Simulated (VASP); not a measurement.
Run report: AlNi, potential calculation

The run: potential calculation of AlNi (Pm-3m, 2 atoms in the cell). Method and program: Kohn-Sham DFT of a periodic cell, r2SCAN with rVV10, VASP PAW PBE potentials, recommended, no spin polarisation (VASP 6.6.1).

The structure was built on a prototype by a generator; it need not be a known phase. It belongs to a series of runs on one base structure; here: ladder = r2scan-rvv10.

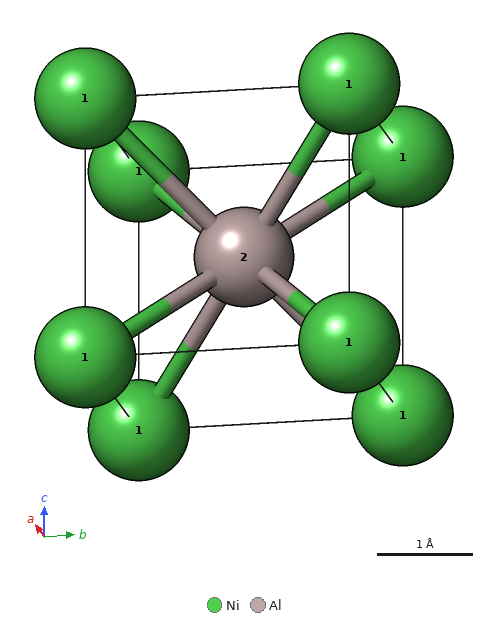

Fig. 1: The input geometry (ball-and-stick view of the cell of the calculation, seen at an oblique angle; atoms are numbered from 1 in the order of the input).

### Results in brief

- outcome: converged
- space group (tolerance 0.01 Å): Pm-3m (221)
- electrons treated: 13
- free energy: −19.7496 eV
- Fermi energy of the self-consistent step: 10.183 eV
- gap on the k-point mesh: none (metallic)
- pressure: 0.14 GPa
- largest force (length of the vector): under 0.001 eV/Å
- hardware: 1 thread of Intel Xeon (Emerald Rapids), 360 GiB of memory available, shared host
- wall time: 60 s
- peak memory: 0.23 GiB

### Notes

The run has no spin polarisation, so a magnetic state may lie lower.

### INCAR
```
ALGO     = Normal         # electronic algorithm
BPARAM   = 11.95        
CPARAM   = 0.0093       
EDIFF    = 1E-6           # SCF threshold, eV
ENCUT    = 520            # plane-wave cutoff, eV
ISIF     = 2              # what is computed and relaxed
ISMEAR   = 1              # smearing method
IVDW_NL  = 2            
LASPH    = T              # aspherical terms in the spheres
LCHARG   = T              # write CHGCAR
LMIXTAU  = T            
LREAL    = F              # projectors in reciprocal space
LUSE_VDW = T            
LVHAR    = T            
LWAVE    = F              # write WAVECAR
METAGGA  = R2SCAN         # meta-GGA
NELM     = 100            # most SCF steps
PREC     = Accurate       # precision mode
SIGMA    = 0.1            # smearing width, eV
```

### KPOINTS
```
k-points
0
Gamma
  14 14 14
```

### POSCAR
```
AlNi                                    
1.0
    2.8563120257      0.0000000000      0.0000000000
    0.0000000000      2.8563120257      0.0000000000
   -0.0000000000     -0.0000000000      2.8563120257
  Ni              Al            
     1     1
Direct
     0.0000000000000000    0.0000000000000000    0.0000000000000000
     0.5000000000000000    0.5000000000000000    0.5000000000000000
```

Command:
```bash
cat potpaw_PBE.64/Ni/POTCAR potpaw_PBE.64/Al/POTCAR > POTCAR
mpirun -np 1 vasp_std > vasp.out
```

### OSZICAR
```
N       E                     dE             d eps       ncg     rms          rms(c)
DAV:   1     0.319353820098E+02    0.31935E+02   -0.58956E+03  2424   0.142E+03
DAV:   2    -0.212364496618E+02   -0.53172E+02   -0.50876E+02  2418   0.217E+02
DAV:   3    -0.225362469452E+02   -0.12998E+01   -0.12893E+01  2860   0.447E+01
DAV:   4    -0.225575467757E+02   -0.21300E-01   -0.21289E-01  2896   0.508E+00
DAV:   5    -0.225581810352E+02   -0.63426E-03   -0.63422E-03  2778   0.882E-01    0.123E+01
DAV:   6    -0.227703689455E+02   -0.21219E+00   -0.56869E+01  2632   0.139E+02    0.156E+01
DAV:   7    -0.197672170190E+02    0.30032E+01   -0.15679E+01  2650   0.787E+01    0.169E+00
DAV:   8    -0.197687304943E+02   -0.15135E-02   -0.62538E-01  2962   0.122E+01    0.165E+00
DAV:   9    -0.197447010262E+02    0.24029E-01   -0.12933E-01  2682   0.659E+00    0.338E-01
DAV:  10    -0.197485101387E+02   -0.38091E-02   -0.11414E-02  2526   0.115E+00    0.294E-01
DAV:  11    -0.197496382338E+02   -0.11281E-02   -0.82459E-03  2836   0.150E+00    0.734E-02
DAV:  12    -0.197496313467E+02    0.68871E-05   -0.14649E-04  2682   0.176E-01    0.397E-02
DAV:  13    -0.197495909589E+02    0.40388E-04   -0.38013E-05  2548   0.748E-02    0.425E-02
DAV:  14    -0.197496186785E+02   -0.27720E-04   -0.94679E-05  2804   0.160E-01    0.723E-03
DAV:  15    -0.197496200366E+02   -0.13580E-05   -0.20339E-06  2294   0.202E-02    0.287E-03
DAV:  16    -0.197496199940E+02    0.42518E-07   -0.10173E-06  1244   0.198E-02
   1 F= -.19749620E+02 E0= -.19749435E+02  d E =-.554455E-03
```

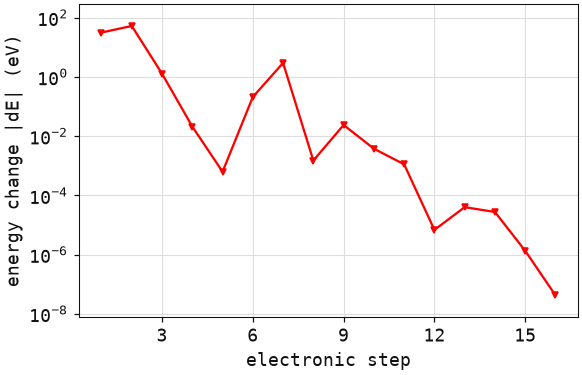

Fig. 2: Convergence of the self-consistent field: energy change |dE| against the electronic step. It takes 16 electronic steps. The density is held fixed in the first few steps, and dE rises again when its update begins.

### Parts of OUTCAR
```
BPARAM = 11.95
   EDIFF = 1E-6
   ENCUT = 520
   ISIF = 2
   ISMEAR = 1
   IVDW_NL = 2
   LASPH = T
   LREAL = F
   METAGGA = R2SCAN
   NELM = 100
   PREC = Accurate

 ion  position               nearest neighbor table
   1  0.000  0.000  0.000-   2 2.47   2 2.47   2 2.47   2 2.47   2 2.47   2 2.47   2 2.47   2 2.47

   2  0.500  0.500  0.500-   1 2.47   1 2.47   1 2.47   1 2.47   1 2.47   1 2.47   1 2.47   1 2.47

  LATTYP: Found a simple cubic cell.
 ALAT       =     2.8563120257

  Lattice vectors:

 A1 = (   2.8563120257,   0.0000000000,   0.0000000000)
 A2 = (   0.0000000000,   2.8563120257,   0.0000000000)
 A3 = (   0.0000000000,   0.0000000000,   2.8563120257)

Analysis of symmetry for initial positions (statically):
=====================================================================
 Subroutine PRICEL returns:
 Original cell was already a primitive cell.

 Routine SETGRP: Setting up the symmetry group for a
 simple cubic supercell.

 Subroutine GETGRP returns: Found 48 space group operations
 (whereof 48 operations were pure point group operations)
 out of a pool of 48 trial point group operations.

The static configuration has the point symmetry O_h .

Analysis of symmetry for dynamics (positions and initial velocities):
=====================================================================
 Subroutine PRICEL returns:
 Original cell was already a primitive cell.

 Routine SETGRP: Setting up the symmetry group for a
 simple cubic supercell.

 Subroutine GETGRP returns: Found 48 space group operations
 (whereof 48 operations were pure point group operations)
 out of a pool of 48 trial point group operations.

The dynamic configuration has the point symmetry O_h .

 Subroutine INISYM returns: Found 48 space group operations
 (whereof 48 operations are pure point group operations),
 and found     1 'primitive' translations

----------------------------------------------------------------------------------------

                                     Primitive cell

  volume of cell :      23.3033

  direct lattice vectors                    reciprocal lattice vectors
     2.856312026  0.000000000  0.000000000     0.350101806  0.000000000  0.000000000
     0.000000000  2.856312026  0.000000000     0.000000000  0.350101806  0.000000000
     0.000000000  0.000000000  2.856312026     0.000000000  0.000000000  0.350101806

  length of vectors
     2.856312026  2.856312026  2.856312026     0.350101806  0.350101806  0.350101806

  position of ions in fractional coordinates (direct lattice)
     0.000000000  0.000000000  0.000000000
     0.500000000  0.500000000  0.500000000

  ion indices of the primitive-cell ions
   primitive index   ion index
                 1           1
                 2           2

----------------------------------------------------------------------------------------

 KPOINTS: k-points

Automatic generation of k-mesh.
 Grid dimensions read from file:
 generate k-points for:   14   14   14

 Generating k-lattice:

  Cartesian coordinates                     Fractional coordinates (reciprocal lattice)
     0.025007272  0.000000000  0.000000000     0.071428571  0.000000000  0.000000000
     0.000000000  0.025007272  0.000000000     0.000000000  0.071428571  0.000000000
     0.000000000  0.000000000  0.025007272     0.000000000  0.000000000  0.071428571

  Length of vectors
     0.025007272  0.025007272  0.025007272

  Shift w.r.t. Gamma in fractional coordinates (k-lattice)
     0.000000000  0.000000000  0.000000000

 Subroutine IBZKPT returns following result:
 ===========================================

 Found    120 irreducible k-points:

 Following reciprocal coordinates:
            Coordinates               Weight
  0.000000  0.000000  0.000000      1.000000
  0.071429  0.000000  0.000000      6.000000
  0.142857  0.000000  0.000000      6.000000
  0.214286  0.000000  0.000000      6.000000
  0.285714  0.000000  0.000000      6.000000
  0.357143  0.000000  0.000000      6.000000
  0.428571  0.000000  0.000000      6.000000
  0.500000  0.000000  0.000000      3.000000
  0.071429  0.071429  0.000000     12.000000
  0.142857  0.071429  0.000000     24.000000
  0.214286  0.071429  0.000000     24.000000
  0.285714  0.071429  0.000000     24.000000
  0.357143  0.071429  0.000000     24.000000
  0.428571  0.071429  0.000000     24.000000
  0.500000  0.071429  0.000000     12.000000
  0.142857  0.142857  0.000000     12.000000
  0.214286  0.142857  0.000000     24.000000
  0.285714  0.142857  0.000000     24.000000
  0.357143  0.142857  0.000000     24.000000
  0.428571  0.142857  0.000000     24.000000
  0.500000  0.142857  0.000000     12.000000
  0.214286  0.214286  0.000000     12.000000
  0.285714  0.214286  0.000000     24.000000
  0.357143  0.214286  0.000000     24.000000
 [... further k-points ...]
   k-points           NKPTS =    120   k-points in BZ     NKDIM =    120   number of bands    NBANDS=     10
   number of dos      NEDOS =    301   number of ions     NIONS =      2
   total plane-waves  NPLWV =  13824
   dimension x,y,z NGX =    24 NGY =   24 NGZ =   24
   dimension x,y,z NGXF=    48 NGYF=   48 NGZF=   48
   ions per type =               1   1
   NGX,Y,Z   is equivalent  to a cutoff of  13.97, 13.97, 13.97 a.u.
   NGXF,Y,Z  is equivalent  to a cutoff of  27.94, 27.94, 27.94 a.u.
 SYSTEM =  unknown system
   PREC   = accura    normal or accurate (medium, high low for compatibility)
   ISTART =      0    job   : 0-new  1-cont  2-samecut
   ICHARG =      2    charge: 1-file 2-atom 10-const
   ISPIN  =      1    spin polarized calculation?
   LNONCOLLINEAR =      F non collinear calculations
   LSORBIT =      F    spin-orbit coupling
   LASPH  =      T    aspherical Exc in radial PAW
   ENCUT  =  520.0 eV  38.22 Ry    6.18 a.u.   5.31  5.31  5.31*2*pi/ulx,y,z
   NELM   =    100;   NELMIN=  2; NELMDL= -5     # of ELM steps
   EDIFF  = 0.1E-05   stopping-criterion for ELM
   LREAL  =      F    real-space projection
   EDIFFG = 0.1E-04   stopping-criterion for IOM
   NSW    =      0    number of steps for IOM
   IBRION =     -1    ionic relax: 0-MD 1-quasi-New 2-CG
   NFREE  =      0    steps in history (QN), initial steepest desc. (CG)
   ISIF   =      2    stress and relaxation
   ISYM   =      2    0-nonsym 1-usesym 2-fastsym
   POTIM  = 0.5000    time-step for ionic-motion
   TEBEG  =    0.0;   TEEND  =   0.0 temperature during run
   PSTRESS=    0.0 pullay stress
   NELECT =      13.0000    total number of electrons
   NUPDOWN=      -1.0000    fix difference up-down
   EMIN   =  10.00;   EMAX   =-10.00  energy-range for DOS
   EFERMI =   0.00;   METHOD = LEGACY
   ISMEAR =     1;   SIGMA  =   0.10  broadening in eV -4-tet -1-fermi 0-gaus
   EFERMI_NEDOS =   21; number of points for ismear=-14 and -15
   IALGO  =     38    algorithm
   IMIX   =      4    mixing-type and parameters
     AMIX     =   0.40;   BMIX     =  1.00
     AMIX_MAG =   1.60;   BMIX_MAG =  1.00
  volume/ion in A,a.u.               =      11.65        78.63
  Fermi-wavevector in a.u.,A,eV,Ry     =   1.347670  2.546727 24.711106  1.816215
  Thomas-Fermi vector in A             =   2.475402
   LORBIT       =      0    0 simple, 1 ext, 2 COOP (PROOUT), +10 PAW based schemes
   METAGGA = R2SCAN    functional components
   LHFCALC =     F    Hartree Fock is set to
   AEXX    =    0.0000 exact exchange contribution
   IVDW_NL    =     2    kernel type
   BPARAM     =11.9500
   IVDW    =     0    specifies the selected vdW correction
   LEPSILON=     F    determine dielectric tensor
   LRPA    =     F    only Hartree local field effects (RPA)
 non-spin polarized calculation
 Methfessel and Paxton  Order N= 1 SIGMA  =   0.10
  energy-cutoff  :      520.00
  volume of cell :       23.30
 maximum number of plane-waves:       651
 NGX is ok and might be reduce to    24
   NGX = 11   NGY = 11   NGZ = 11

 number of electron      13.0000008 magnetization

 Free energy of the ion-electron system (eV)
  ---------------------------------------------------
  ext. energy  EPLUGINS =         0.00000000
  ---------------------------------------------------
  free energy    TOTEN  =       -19.74961999 eV

  energy without entropy =      -19.74906554  energy(sigma->0) =      -19.74943518

 E-fermi :  10.1827     XC(G=0): -13.1657     alpha+bet :-18.2195

 val. band max:       10.1665155907   @ k =   0.5000   0.5000   0.2857
 cond. band min:      10.1961803794   @ k =   0.3571   0.2143   0.0714
 fundamental gap:      0.0296647887
 Fermi energy:        10.1827119879

 k-point     1 :       0.0000    0.0000    0.0000
  band No.  band energies     occupation
      1      -1.6987      2.00000
      2       6.7456      2.00000
      3       6.7456      2.00000
      4       8.5641      2.00000
      5       8.5641      2.00000
      6       8.5641      2.00000
      7      16.2204      0.00000
      8      16.2204      0.00000
      9      16.2204      0.00000
     10      18.6974      0.00000

 k-point     2 :       0.0714    0.0000    0.0000
  band No.  band energies     occupation
      1      -1.5979      2.00000
      2       6.7365      2.00000
      3       6.7704      2.00000
      4       8.5205      2.00000
      5       8.5205      2.00000
      6       8.5687      2.00000
      7      15.1199      0.00000
      8      16.3522      0.00000
      9      16.3522      0.00000
     10      18.7044      0.00000

 k-point     3 :       0.1429    0.0000    0.0000
  band No.  band energies     occupation
      1      -1.2969      2.00000
      2       6.6834      2.00000
      3       6.8407      2.00000
      4       8.4029      2.00000
      5       8.4029      2.00000
      6       8.5817      2.00000
      7      13.3962      0.00000
      8      16.7355      0.00000
      9      16.7355      0.00000
     10      18.7250      0.00000

 k-point     4 :       0.2143    0.0000    0.0000
  band No.  band energies     occupation
      1      -0.8006      2.00000
      2       6.4995      2.00000
      3       6.9447      2.00000
      4       8.2429      2.00000
      5       8.2429      2.00000
      6       8.6005      2.00000
      7      11.8132     -0.00000
      8      17.3398      0.00000
      9      17.3398      0.00000
     10      18.7579      0.00000

 k-point     5 :       0.2857    0.0000    0.0000
  band No.  band energies     occupation
      1      -0.1169      2.00000
      2       6.0334      2.00000
      3       7.0634      2.00000
      4       8.0772      2.00000
      5       8.0772      2.00000
      6       8.6215      2.00000
      7      10.6182     -0.00000
      8      18.1303      0.00000
      9      18.1303      0.00000
     10      18.7996      0.00000

 [... the levels of 18 k-points are left out ...]

 k-point    24 :       0.3571    0.2143    0.0000
  band No.  band energies     occupation
      1       1.5557      2.00000
      2       5.6607      2.00000
      3       7.1506      2.00000
      4       7.7330      2.00000
      5       7.9974      2.00000
      6       8.3569      2.00000
      7      10.1304      1.76545
      8      14.2808      0.00000
      9      18.5625      0.00000
     10      20.1064      0.00000

 [... further k-points ...]

------------------------ aborting loop because EDIFF is reached ----------------------------------------

  FORCE on cell =-STRESS in cart. coord.  units (eV):
  Direction    XX          YY          ZZ          XY          YZ          ZX
  --------------------------------------------------------------------------------------
  -------------------------------------------------------------------------------------
  Total        0.0210535      0.0210535      0.0210535     -0.0000000      0.0000000     -0.0000000
  in kB        1.4474987      1.4474987      1.4474987     -0.0000000      0.0000000     -0.0000000
  external PRESSURE =       1.4474987 kB  Pullay stress =       0.0000000 kB

 VOLUME and BASIS-vectors are now :
 -----------------------------------------------------------------------------
  energy-cutoff  :      520.00
  volume of cell :       23.30
      direct lattice vectors                 reciprocal lattice vectors
     2.856312026  0.000000000  0.000000000     0.350101806  0.000000000  0.000000000
     0.000000000  2.856312026  0.000000000     0.000000000  0.350101806  0.000000000
     0.000000000  0.000000000  2.856312026     0.000000000  0.000000000  0.350101806

 POSITION                                       TOTAL-FORCE (eV/Angst)
 -----------------------------------------------------------------------------------
      0.00000      0.00000      0.00000         0.000000      0.000000      0.000000
      1.42816      1.42816      1.42816         0.000000      0.000000      0.000000
 -----------------------------------------------------------------------------------
    total drift:                                0.000000      0.000000      0.000000

  FREE ENERGIE OF THE ION-ELECTRON SYSTEM (eV)
  ---------------------------------------------------
  free  energy   TOTEN  =       -19.7496199940 eV

  energy  without entropy=      -19.7490655394  energy(sigma->0) =      -19.74943518
```

### CONTCAR
```
AlNi
   1.00000000000000
     2.8563120256999999    0.0000000000000000    0.0000000000000000
     0.0000000000000000    2.8563120256999999    0.0000000000000000
     0.0000000000000000    0.0000000000000000    2.8563120256999999
  Ni              Al
     1     1
Direct
     0.0000000000000000    0.0000000000000000    0.0000000000000000
     0.5000000000000000    0.5000000000000000    0.5000000000000000

  0.00000000E+00  0.00000000E+00  0.00000000E+00
  0.00000000E+00  0.00000000E+00  0.00000000E+00
```
